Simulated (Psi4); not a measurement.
## Single-point calculation of C$_{2}$HO

The run: single-point calculation of C$_{2}$HO, multiplicity 2, SMILES C#C[O]. Method and program: M05/3-21G, UKS (Psi4 1.11).

The geometry comes from this level: PBE0-D4/def2-TZVP.

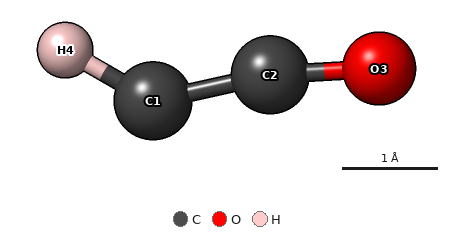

Fig. 1: The structure as given in the input (ball-and-stick view, seen at a tilt; atoms are numbered from 1 in the order of the input). Bond lengths as drawn: C–C 1.29 Å, C–H 1.07 Å and C–O 1.17 Å.

Input file (calc.dat)
```
memory 1600 MB

molecule geom {
  0 2
  C     -0.562500     0.217400    -0.417800
  C      0.342300    -0.396600     0.262400
  O      1.068800    -1.106500     0.836800
  H     -0.793100     1.225500    -0.701600
  units angstrom
  symmetry c1
}

set reference uks
set scf_type cd
set guess sap
set scf_initial_accelerator ediis
set puream false
set maxiter 50

energy_value = energy('m05/3-21G')
```

Command:
```bash
psi4 -i calc.dat -o calc.out -n 1
```

The program's output
```
Psi4 1.11 release

   => Loading Basis Set <=

    Name: 3-21G
    Role: ORBITAL
    Keyword: BASIS

         ---------------------------------------------------------
                                   SCF
                              UKS Reference
                        1 Threads,   1525 MiB Core
         ---------------------------------------------------------

  ==> Geometry <==

    Molecular point group: c1
    Full point group: C1

    Geometry (in Angstrom), charge = 0, multiplicity = 2:

       Center              X                  Y                   Z               Mass
    ------------   -----------------  -----------------  -----------------  -----------------
         C           -0.895493815249     0.671361945168    -0.681505659740    12.000000000000
         C            0.009306184751     0.057361945168    -0.001305659740    12.000000000000
         O            0.735806184751    -0.652538054832     0.573094340260    15.994914619570
         H           -1.126093815249     1.679461945168    -0.965305659740     1.007825032230

  Running in c1 symmetry.

  Rotational constants: A =     39.76828  B =      0.36643  C =      0.36308 [cm^-1]
  Rotational constants: A = 1192222.94123  B =  10985.22690  C =  10884.93237 [MHz]
  Nuclear repulsion =   52.604309608544852

  Charge       = 0
  Multiplicity = 2
  Electrons    = 21
  Nalpha       = 11
  Nbeta        = 10

  ==> Algorithm <==

  SCF Algorithm Type is CD.
  DIIS enabled.
  MOM disabled.
  Fractional occupation disabled.
  Guess Type is SAP.
  Energy threshold   = 1.00e-06
  Density threshold  = 1.00e-06
  Integral threshold = 1.00e-12

  ==> Primary Basis <==

  Basis Set: 3-21G
    Blend: 3-21G
    Number of shells: 17
    Number of basis functions: 29
    Number of Cartesian functions: 29
    Spherical Harmonics?: false
    Max angular momentum: 1

  ==> DFT Potential <==

   => LibXC <=

    Version 7.1.2

   => Composite Functional: M05 <=

    Deriv               =              1
    GGA                 =           TRUE
    Meta                =           TRUE

    Exchange Hybrid     =           TRUE
    MP2 Hybrid          =          FALSE

   => Exchange Functionals <=

    1.0000   XC_HYB_MGGA_X_M05

   => Exact (HF) Exchange <=

    0.2800               HF

   => Correlation Functionals <=

    1.0000    XC_MGGA_C_M05

   => LibXC Density Thresholds  <==

    XC_MGGA_C_M05:  1.00E-15
    XC_HYB_MGGA_X_M05:  1.00E-15

   => Molecular Quadrature <=

    Radial Scheme          =       TREUTLER
    Pruning Scheme         =           NONE
    Nuclear Scheme         =       TREUTLER

    Blocking Scheme        =         OCTREE
    BS radius alpha        =              1
    Pruning alpha          =              1
    Radial Points          =             75
    Spherical Points       =            302
    Total Points           =          84983
    Total Blocks           =            700
    Max Points             =            256
    Max Functions          =             28
    Weights Tolerance      =       1.00E-15

  ==> Integral Setup <==

  ==> CDJK: Cholesky-decomposed J/K Matrices <==

    J tasked:                     Yes
    K tasked:                     Yes
    wK tasked:                     No
    Integrals threads:              1
    Memory [MiB]:                 988
    Algorithm:                   Core
    Integral Cache:              NONE
    Schwarz Cutoff:             1E-12
    Cholesky tolerance:      1.00E-04
    No. Cholesky vectors:         123

  Cached 100.0% of DFT collocation blocks in 0.153 [GiB].

  Minimum eigenvalue in the overlap matrix is 7.2727978403E-03.
  Reciprocal condition number of the overlap matrix is 2.1421947000E-03.
    Using symmetric orthogonalization.

  ==> Pre-Iterations <==

  ==> SAP guess <==

   => Molecular Quadrature <=

    Radial Scheme          =       TREUTLER
    Pruning Scheme         =           NONE
    Nuclear Scheme         =       TREUTLER

    Blocking Scheme        =         OCTREE
    BS radius alpha        =              1
    Pruning alpha          =              1
    Radial Points          =             75
    Spherical Points       =            302
    Total Points           =          84983
    Total Blocks           =            700
    Max Points             =            256
    Max Functions          =             28
    Weights Tolerance      =       1.00E-15

   -------------------------------------------------------
    Irrep   Nso     Nmo     Nalpha   Nbeta   Ndocc  Nsocc
   -------------------------------------------------------
     A         29      29      11      10      10       1
   -------------------------------------------------------
    Total      29      29      11      10      10       1
   -------------------------------------------------------

  ==> Iterations <==

                        Total Energy        Delta E     RMS |[F,P]|

   @UKS iter   1:  -150.71586471819913   -1.50716e+02   2.71499e-02 EDIIS/DIIS
   @UKS iter   2:  -150.69736664646490    1.84981e-02   2.88125e-02 EDIIS/DIIS
   @UKS iter   3:  -150.96039205404796   -2.63025e-01   1.51360e-02 EDIIS/DIIS
   @UKS iter   4:  -151.03340630815859   -7.30143e-02   3.73546e-03 EDIIS/DIIS
   @UKS iter   5:  -151.03840106754262   -4.99476e-03   1.24509e-03 EDIIS/DIIS
   @UKS iter   6:  -151.03912404633124   -7.22979e-04   1.39570e-04 EDIIS/DIIS
   @UKS iter   7:  -151.03915088544230   -2.68391e-05   5.45825e-05 DIIS
   @UKS iter   8:  -151.03915745419528   -6.56875e-06   1.67250e-05 DIIS
   @UKS iter   9:  -151.03915817594867   -7.21753e-07   2.98286e-06 DIIS
   @UKS iter  10:  -151.03915820945605   -3.35074e-08   1.19118e-06 DIIS
   @UKS iter  11:  -151.03915822662609   -1.71700e-08   1.12386e-06 DIIS
   @UKS iter  12:  -151.03915823499054   -8.36445e-09   1.14476e-06 DIIS
   @UKS iter  13:  -151.03915818433788    5.06527e-08   8.46635e-07 DIIS
  Energy and wave function converged.

  ==> Post-Iterations <==

   Electrons on quadrature grid:
      Nalpha   =   10.9999998472 ; deviation = -1.528e-07
      Nbeta    =    9.9999998802 ; deviation = -1.198e-07
      Ntotal   =   20.9999997274 ; deviation = -2.726e-07

   @Spin Contamination Metric:   1.028382935E-02
   @S^2 Expected:                7.500000000E-01
   @S^2 Observed:                7.602838294E-01
   @S   Expected:                5.000000000E-01
   @S   Observed:                5.000000000E-01

    Orbital Energies [Eh]
    ---------------------

    Alpha Occupied:

       1A    -19.152861     2A    -10.277479     3A    -10.201487
       4A     -1.168546     5A     -0.802874     6A     -0.558438
       7A     -0.510626     8A     -0.485031     9A     -0.477095
      10A     -0.314864    11A     -0.269921

    Alpha Virtual:

      12A      0.016297    13A      0.078620    14A      0.153587
      15A      0.266578    16A      0.453576    17A      0.692759
      18A      0.705349    19A      0.747083    20A      0.791530
      21A      0.805232    22A      0.947239    23A      1.038320
      24A      1.233388    25A      1.526702    26A      1.546473
      27A      1.560145    28A      1.658916    29A      3.451693

    Beta Occupied:

       1A    -19.149825     2A    -10.277905     3A    -10.196212
       4A     -1.153926     5A     -0.777565     6A     -0.544965
       7A     -0.495919     8A     -0.470607     9A     -0.457143
      10A     -0.243647

    Beta Virtual:

      11A     -0.163338    12A      0.049487    13A      0.088504
      14A      0.166786    15A      0.274326    16A      0.461060
      17A      0.688939    18A      0.703262    19A      0.744396
      20A      0.798269    21A      0.803009    22A      0.936162
      23A      1.046456    24A      1.227313    25A      1.528938
      26A      1.545450    27A      1.577190    28A      1.666847
      29A      3.463371

    Final Occupation by Irrep:
              A
    DOCC [    10 ]
    SOCC [     1 ]
    NA   [    11 ]
    NB   [    10 ]

  @UKS Final Energy:  -151.03915818433788

   => Energetics <=

    Nuclear Repulsion Energy =             52.6043096085448525
    One-Electron Energy =                -308.3489535478464632
    Two-Electron Energy =                 119.0561057872788666
    DFT Exchange-Correlation Energy =     -14.3506200323151472
    Empirical Dispersion Energy =           0.0000000000000000
    VV10 Nonlocal Energy =                  0.0000000000000000
    Total Energy =                       -151.0391581843379072

  UHF NO Occupations:
  HONO-2 :    9  A 1.9980995
  HONO-1 :   10  A 1.9972949
  HONO-0 :   11  A 1.0000000
  LUNO+0 :   12  A 0.0027051
  LUNO+1 :   13  A 0.0019005
  LUNO+2 :   14  A 0.0003603
  LUNO+3 :   15  A 0.0001281

Computation Completed

Properties will be evaluated at   0.000000,   0.000000,   0.000000 [a0]

Properties computed using the SCF density matrix

 Multipole Moments:

 ------------------------------------------------------------------------------------
     Multipole            Electronic (a.u.)      Nuclear  (a.u.)        Total (a.u.)
 ------------------------------------------------------------------------------------

 L = 1.  Multiply by 2.5417464519 to convert [e a0] to [Debye]
 Dipole X            :          0.8031231           -1.0521430           -0.2490199
 Dipole Y            :         -1.0511740            1.5713089            0.5201349
 Dipole Z            :          0.6694626           -0.9021909           -0.2327282
 Magnitude           :                                                    0.6218630

 ------------------------------------------------------------------------------------

	total time  =          3 seconds =       0.05 minutes

    Psi4 run time: 0:00:03.59
```

Results in brief

| quantity | value |
| --- | --- |
| outcome | converged |
| total energy | −151.039158 hartree |
| basis functions | 29 |
| ⟨S²⟩ | 0.760 |
| dipole moment | 1.58 D |
| hardware | 1 thread of Intel Xeon (Granite Rapids), 64 GiB of memory available, shared host |
| wall time | 4.5 s |
| peak memory | 0.35 GiB |

Notes

Settings chosen away from the usual ones: guess set to sap; scf_initial_accelerator set to ediis; puream set to false.
